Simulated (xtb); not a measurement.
# CH9ClGe3: frequency calculation (part 1 of 2)

CH9ClGe3, SMILES Cl[CH2][GeH2][GeH2][GeH3], computed with GFN2-xTB (xtb 6.7.1).

The geometry was optimised with GFN2-xTB.

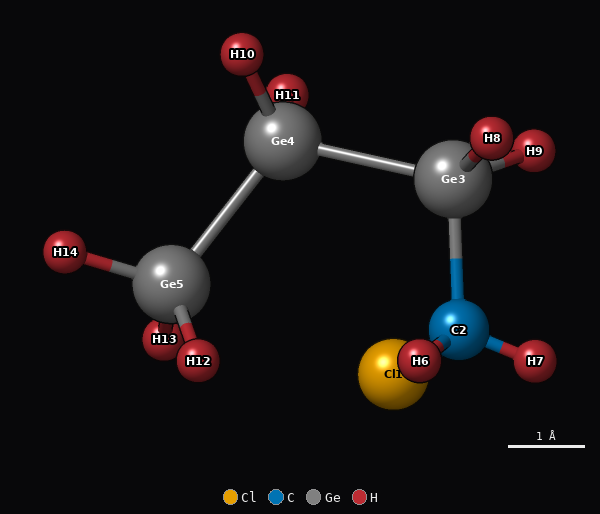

*The structure (ball-and-stick view, seen at a tilt; atoms are numbered from 1 in the order of the input). Sticks mark near contacts.*

### Summary

```json
{"quantity": "outcome", "value": "converged"}
{"quantity": "electrons treated", "value": "32"}
{"quantity": "total energy", "value": "−17.058217 hartree"}
{"quantity": "dispersion energy", "value": "−0.012021 hartree"}
{"quantity": "basis functions", "value": "53"}
{"quantity": "HOMO", "value": "−10.78 eV"}
{"quantity": "LUMO", "value": "−5.16 eV"}
{"quantity": "zero-point energy", "value": "0.078267 hartree"}
{"quantity": "dipole moment", "value": "1.32 D"}
{"quantity": "wavenumbers, lowest and highest", "value": "13 and 2990 cm⁻¹"}
{"quantity": "hardware", "value": "1 thread of AMD EPYC (Zen 3), 189 GiB of memory available, shared host"}
{"quantity": "wall time", "value": "2.6 s"}
{"quantity": "peak memory", "value": "0.07 GiB"}
```

### Remarks

Settings chosen away from the usual ones: method = gfn2-xtb; task = frequencies; x = {"hess_step": 0.01}; geo = {"prev": "A"}.

### The input (coord)
```
$coord
     -3.862260048033      0.093730415781      1.043865813982  cl
     -1.567811279296      0.529501260120      3.466078966005  c
      1.238432015773     -1.823699093831      2.607992127335  ge
      1.803667996910     -1.395883996477     -1.867238383743  ge
     -0.504178930050      2.017452713389     -3.690502840565  ge
     -1.019299374362      2.511200355231      3.425279778974  h
     -2.488618128042      0.136192561802      5.259258982923  h
      3.423956970687     -1.199673732957      4.350168436150  h
      0.338128695479     -4.387547218895      3.470633205965  h
      4.593187215777     -1.222974056074     -2.470684627119  h
      1.082907555717     -3.879664425640     -3.078552829628  h
     -0.873412517541      4.208325593235     -1.929353681459  h
     -3.053740725612      1.296125354358     -4.671629747210  h
      0.889040552591      3.116914269958     -5.915334098871  h
$end
```

### File xtb.inp
```
$hess
   step=0.01
$end
```

Launched with:
```bash
xtb coord --gfn 2 -I xtb.inp --hess | tee xtb.out
```

### The program's output
```
* xtb version 6.7.1
   ID    Z sym.   atoms
    1   17 cl     1
    2    6 c      2
    3   32 ge     3-5
    4    1 h      6-14

           -------------------------------------------------
          |                Calculation Setup                |
           -------------------------------------------------

          program call               : xtb coord --gfn 2 -I xtb.inp --hess
          coordinate file            : coord
          omp threads                :                     1

           -------------------------------------------------
          |                 G F N 2 - x T B                 |
           -------------------------------------------------

      * Hamiltonian:
        H0-scaling (s, p, d)           1.850000    2.230000    2.230000
        zeta-weighting                 0.500000
      * Dispersion:
        s8                             2.700000
        a1                             0.520000
        a2                             5.000000
        s9                             5.000000
      * Repulsion:
        kExp                           1.500000    1.000000
        rExp                           1.000000
      * Coulomb:
        alpha                          2.000000
        third order                    shell-resolved
        anisotropic                    true
        a3                             3.000000
        a5                             4.000000
        cn-shift                       1.200000
        cn-exp                         4.000000
        max-rad                        5.000000

          ...................................................
          :                      SETUP                      :
          :.................................................:
          :  # basis functions                  53          :
          :  # atomic orbitals                  49          :
          :  # shells                           23          :
          :  # electrons                        32          :
          :  max. iterations                   250          :
          :  Hamiltonian                  GFN2-xTB          :
          :  restarted?                      false          :
          :  GBSA solvation                  false          :
          :  PC potential                    false          :
          :  electronic temp.          300.0000000     K    :
          :  accuracy                    1.0000000          :
          :  -> integral cutoff          0.2500000E+02      :
          :  -> integral neglect         0.1000000E-07      :
          :  -> SCF convergence          0.1000000E-05 Eh   :
          :  -> wf. convergence          0.1000000E-03 e    :
          :  Broyden damping             0.4000000          :
          :  net charge                          0          :
          :  unpaired electrons                  0          :
          ...................................................

 iter      E             dE          RMSdq      gap      omega  full diag
   1    -17.0835719 -0.170836E+02  0.705E+00    5.11       0.0  T
   2    -17.1137394 -0.301675E-01  0.539E+00    5.75       1.0  T
   3    -17.1255109 -0.117715E-01  0.437E+00    5.53       1.0  T
   4    -17.1372669 -0.117560E-01  0.223E+00    5.66       1.0  T
   5    -17.1459255 -0.865864E-02  0.111E+00    5.62       1.0  T
   6    -17.1503487 -0.442321E-02  0.462E-01    5.62       1.0  T
   7    -17.1505799 -0.231147E-03  0.172E-01    5.62       1.0  T
   8    -17.1505957 -0.157840E-04  0.481E-02    5.62       1.0  T
   9    -17.1506005 -0.479834E-05  0.213E-02    5.62       1.3  T
  10    -17.1506018 -0.136360E-05  0.968E-03    5.62       2.8  T
  11    -17.1506022 -0.329723E-06  0.463E-03    5.62       5.8  T
  12    -17.1506022 -0.601857E-07  0.472E-03    5.62       5.7  T
  13    -17.1506023 -0.299508E-07  0.217E-03    5.62      12.3  T
  14    -17.1506023 -0.632605E-08  0.403E-04    5.62      66.2  T
  15    -17.1506023 -0.273005E-09  0.291E-04    5.62      91.7  T

   *** convergence criteria satisfied after 15 iterations ***

         #    Occupation            Energy/Eh            Energy/eV
      -------------------------------------------------------------
         1        2.0000           -1.0599486             -28.8427
       ...           ...                  ...                  ...
        10        2.0000           -0.4443167             -12.0905
        11        2.0000           -0.4417257             -12.0200
        12        2.0000           -0.4367308             -11.8840
        13        2.0000           -0.4206500             -11.4465
        14        2.0000           -0.4198800             -11.4255
        15        2.0000           -0.4087703             -11.1232
        16        2.0000           -0.3962804             -10.7833 (HOMO)
        17                         -0.1896813              -5.1615 (LUMO)
        18                         -0.1762924              -4.7972
        19                         -0.1567038              -4.2641
        20                         -0.1521890              -4.1413
        21                         -0.1284413              -3.4951
       ...                                ...                  ...
        49                          2.0214411              55.0062
      -------------------------------------------------------------
                  HL-Gap            0.2065990 Eh            5.6218 eV
             Fermi-level           -0.2929808 Eh           -7.9724 eV

 SCC (total)                   0 d,  0 h,  0 min,  0.035 sec
 SCC setup                      ...        0 min,  0.000 sec (  0.641%)
 Dispersion                     ...        0 min,  0.000 sec (  0.394%)
 classical contributions        ...        0 min,  0.000 sec (  0.131%)
 integral evaluation            ...        0 min,  0.005 sec ( 15.274%)
 iterations                     ...        0 min,  0.018 sec ( 50.142%)
 molecular gradient             ...        0 min,  0.011 sec ( 32.076%)
 printout                       ...        0 min,  0.000 sec (  1.173%)

         :::::::::::::::::::::::::::::::::::::::::::::::::::::
         ::                     SUMMARY                     ::
         :::::::::::::::::::::::::::::::::::::::::::::::::::::
         :: total energy             -17.058216703849 Eh    ::
         :: gradient norm              0.000095210067 Eh/a0 ::
         :: HOMO-LUMO gap              5.621846192446 eV    ::
         ::.................................................::
         :: SCC energy               -17.150559660187 Eh    ::
         :: -> isotropic ES           -0.003977862887 Eh    ::
         :: -> anisotropic ES          0.002273278573 Eh    ::
         :: -> anisotropic XC          0.005518595709 Eh    ::
         :: -> dispersion             -0.012021481016 Eh    ::
         :: repulsion energy           0.092342956338 Eh    ::
         :: add. restraining           0.000000000000 Eh    ::
         :: total charge              -0.000000000000 e     ::
         :::::::::::::::::::::::::::::::::::::::::::::::::::::

           -------------------------------------------------
          |                Numerical Hessian                |
           -------------------------------------------------
step length          :   0.01000
SCC accuracy         :   0.30000
Hessian scale factor :   1.00000
frozen atoms in %    :   0.00000    0
RMS gradient         :   0.00010
estimated CPU  time      0.04 min

writing file <hessian>.

 projected vibrational frequencies (cm⁻¹)
eigval :       -0.00    -0.00    -0.00     0.00     0.00     0.00
eigval :       13.27    67.68    81.42    94.71   176.48   217.19
eigval :      227.12   272.35   279.25   340.68   422.31   444.63
eigval :      517.23   544.73   579.77   615.19   641.69   708.85
eigval :      746.01   783.64   829.40   858.46   865.32   884.27
eigval :     1068.43  1150.44  1416.45  1850.68  1869.07  1913.15
eigval :     1927.53  1954.21  1993.87  2037.58  2972.43  2989.96
           -------------------------------------------------
          |                Property Printout                |
           -------------------------------------------------

    * Orbital Energies and Occupations

         #    Occupation            Energy/Eh            Energy/eV
      -------------------------------------------------------------
         1        2.0000           -1.0599484             -28.8427
       ...           ...                  ...                  ...
         4        2.0000           -0.6048182             -16.4579
         5        2.0000           -0.5922134             -16.1149
         6        2.0000           -0.5171699             -14.0729
         7        2.0000           -0.5077531             -13.8167
         8        2.0000           -0.4701747             -12.7941
         9        2.0000           -0.4524616             -12.3121
        10        2.0000           -0.4443170             -12.0905
        11        2.0000           -0.4417261             -12.0200
        12        2.0000           -0.4367309             -11.8841
        13        2.0000           -0.4206503             -11.4465
        14        2.0000           -0.4198802             -11.4255
        15        2.0000           -0.4087708             -11.1232
        16        2.0000           -0.3962806             -10.7833 (HOMO)
        17                         -0.1896814              -5.1615 (LUMO)
        18                         -0.1762930              -4.7972
        19                         -0.1567052              -4.2642
        20                         -0.1521891              -4.1413
        21                         -0.1284415              -3.4951
        22                         -0.1139164              -3.0998
        23                         -0.0773512              -2.1048
        24                         -0.0644246              -1.7531
        25                         -0.0526236              -1.4320
        26                         -0.0174514              -0.4749
        27                          0.0051586               0.1404
       ...                                ...                  ...
        49                          2.0214411              55.0062
      -------------------------------------------------------------
                  HL-Gap            0.2065991 Eh            5.6218 eV
             Fermi-level           -0.2929810 Eh           -7.9724 eV

     #   Z          covCN         q      C6AA      α(0)
     1  17 cl       1.081    -0.149   103.825    15.589
     2   6 c        3.620    -0.041    21.783     6.730
     3  32 ge       3.862     0.109   169.436    23.359
     4  32 ge       3.777     0.098   169.748    23.385
     5  32 ge       3.798     0.092   169.847    23.390
     6   1 h        0.925     0.051     2.309     2.376
     7   1 h        0.925     0.056     2.251     2.346
     8   1 h        0.934    -0.026     3.548     2.945
     9   1 h        0.936    -0.023     3.477     2.915
    10   1 h        0.935    -0.041     3.877     3.079
    11   1 h        0.935    -0.037     3.785     3.042
    12   1 h        0.938    -0.030     3.629     2.978
    13   1 h        0.939    -0.019     3.401     2.883
    14   1 h        0.937    -0.041     3.884     3.081
```
